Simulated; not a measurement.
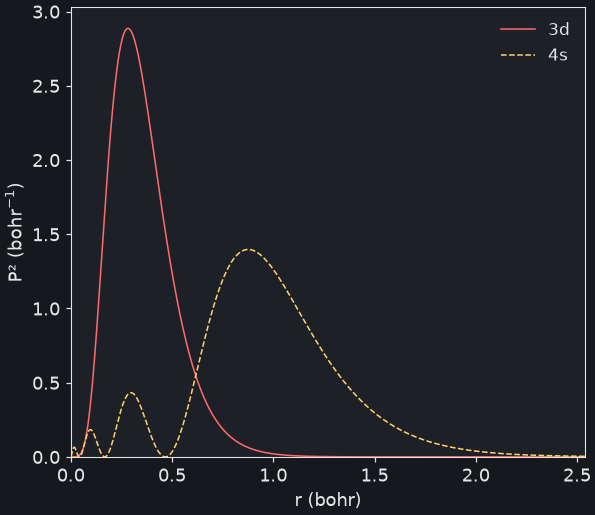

A free Pd atom in the configuration [Kr] 4d10. All numbers are computed, not measured: non-relativistic Kohn-Sham, LDA (Slater exchange, Perdew-Wang correlation), spin-polarised, spherical densities, point nucleus (the in-house radial solver).

The plot shows the radial probability densities P² of 3d and 4s.

Describe it and give its main numbers.

3d: outer maximum at 0.282 bohr, ⟨r⟩ = 0.358 bohr, 0 nodes, eigenvalue −330.1 eV; 4s: outer maximum at 0.876 bohr, ⟨r⟩ = 0.977 bohr, 3 nodes, eigenvalue −78.6 eV.

Run time: the run behind this needed 0.3 s (wall time) on one thread (processor not recorded).
